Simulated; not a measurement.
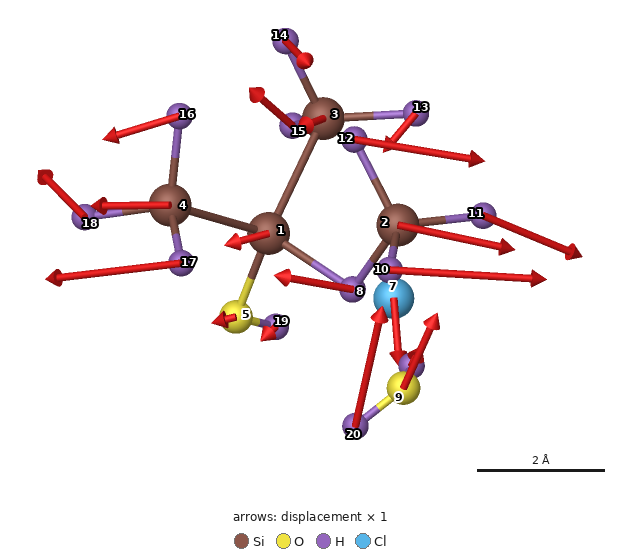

A relaxation of Si4H13O2Cl (started from a transition state, displaced along its imaginary mode). The starting structure is drawn; red arrows show the displacements, at their true length. The two geometries are superimposed by the best rigid fit.

A ball-and-stick model, seen from a free direction.

All numbers below come from an electronic-structure code, RKS PBE0-D4/def2-TZVP. (force threshold 0.005 eV/Å; at most 200 steps)

Describe the change and its energy.

Answer. Over 73 accepted moves (74 points after the start) the energy falls by 214.9 kJ/mol. The largest force component goes from 5.7 to 0.0047 eV/Å. The line search rejected the trial step at point 19 of the run, counted from 0. The largest moves after the best rigid fit, 2.51 Å, are those of H atoms. By element the largest moves are H 2.51 Å, Si 1.93 Å, O 1.43 Å, Cl 1.13 Å. Near-neighbour distances that change, for instance: H–Si 1.553 → 3.849 Å, Si–Si 2.658 → 4.741 Å, O–Si 2.966 → 1.666 Å, Cl–Si 3.230 → 4.336 Å. New bonds form: Cl–H (2.03 → 1.32 Å), O–Si (2.97 → 1.67 Å). Bonds break: H–O (0.89 → 1.71 Å), H–Si (1.55 → 3.85 Å). Among the angles between lasting bonds that change: O–Si–H 92.0° → 110.7°, Si–O–H 106.7° → 117.6°, Si–Si–Si 118.3° → 111.3°. Among other motions, groups turn about Si–Si by about 55°, Si–Si by about 35°.

Cost: the PBE0-D4/def2-TZVP run behind this (20 atoms in its input) took 2.6 min on one NVIDIA H100 GPU, with 4 threads of AMD EPYC 7R13. The command was `dft run in.yaml --threads 4 --pin off --events-out ev --progress --plain --max-ram 46080MiB --backend cuda --devices 0, --max-vram 37GiB`. The host and GPU were shared with other jobs. The program was a development build.
